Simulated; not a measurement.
# AlGe+ (singlet): trial inputs and their diagnosis at distance Ge1–Al2 = 4.981 Å

2 inputs are run for AlGe+ (singlet) as typed; the log has to tell whether the result can be used and what must change.

Program: an electronic-structure code, Gaussian basis. Level of theory: the settings change from run to run. These are calculated values, not measurements.

17 further runs of the same task are left out: 15 that didn't finish, 2 set aside as unsound or not needed.

## (1) The system

The geometry derives from a PBE0/def2-TZVP stationary point (not a proven minimum). One bond is set to the value named and the two fragments are kept rigid. No spin-orbit coupling is included. The filled d shell of Ge may be among the frozen orbitals whatever the setting's name suggests; the logs give the count.

2 atoms, charge 1, spin multiplicity 1.

Atoms are counted from 1 here; the program's logs count them from 0.

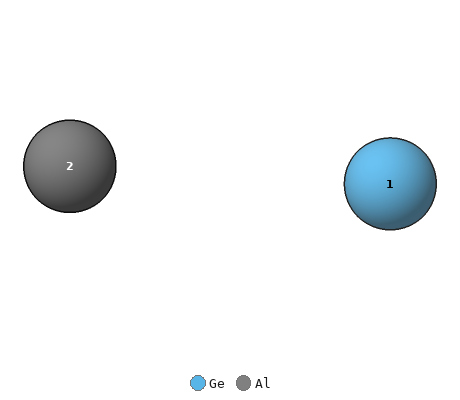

The geometry (germanium blue, aluminium grey); atoms are numbered from 1 in the order of the file.

Coordinates:

```xyz
2
AlGe
Ge    0.00000    0.00000    0.00000
Al    0.00000    0.00000    4.98100
```

## (2) Input 1

File in.yaml:

```yaml
crystal:
  periodic: [false, false, false]
  atoms:
    - {symbol: Ge, position_ang: [0.000000, 0.000000, 0.000000]}
    - {symbol: Al, position_ang: [0.000000, 0.000000, 4.981000]}
basis:
  gaussian: {orbitals: cc-pVDZ}
total_charge: 1
correlation: {active_space: {window: {electrons: 2, orbitals: 2}}}
scf: {lower_state_search: light}
magnetization: {spin_polarized: true, initial_magnetization: 0}
```

Run with:

```console
dft run in.yaml --threads 1 --pin off --events-out ev --progress --plain --max-ram 2393MiB
```

Log:

```text
Error: invalid value for `correlation.active_space`: it starts from restricted Hartree–Fock orbitals; set hamiltonian.xc: hf without magnetization.spin_polarized
```

It took 0.03 s on 1 thread of Arm Neoverse V1, shared host.

What is wrong: The run was refused. An active space is asked on unrestricted orbitals. To mend it, drop spin_polarized: true.

## (3) Input 2

File in.yaml:

```yaml
crystal:
  periodic: [false, false, false]
  atoms:
    - {symbol: Ge, position_ang: [0.000000, 0.000000, 0.000000]}
    - {symbol: Al, position_ang: [0.000000, 0.000000, 4.981000]}
basis:
  gaussian: {orbitals: cc-pVDZ}
total_charge: 1
magnetization: {spin_polarized: false}
correlation: {method: full_ci, electrons: valence}
output: {forces: true}
```

Launched as before.

Log:

```text
Error: YAML parse error: error: line 10 column 23: unknown variant `full_ci`, expected one of mp2, rpa, ccsd, ccsd_t, bccd, bccd_t, ccsdt, ccsdt_q, ccsdt_q_b, ccsdtq, fci, sc_nevpt2, fic_nevpt4_sd, fic_mrcisd_q, fic_mrcisd_q_relaxed
  --> <input>:10:23
   |
 8 | total_charge: 1
 9 | magnetization: {spin_polarized: false}
10 | correlation: {method: full_ci, electrons: valence}
   |                       ^ unknown variant `full_ci`, expected one of mp2, rpa, ccsd, ccsd_t, bccd, bccd_t, ccsdt, ccsdt_q, ccsdt_q_b, ccsdtq, fci, sc_nevpt2, fic_nevpt4_sd, fic_mrcisd_q, fic_mrcisd_q_relaxed
11 | output: {forces: true}
   |
```

It took 0.03 s on 1 thread of Arm Neoverse V1, shared host.

What is wrong: The run was refused. The method's name isn't one that the program knows. To mend it, name one from the list in the message.

## (4) How the runs ended

```tsv
input	level	ended	cause	time
1	CASSCF(2,2)/cc-pVDZ	refused	an active space is asked on unrestricted orbitals	0.03 s
2	'full_ci'/cc-pVDZ	refused	the method's name isn't one that the program knows	0.03 s
```

2 refused.
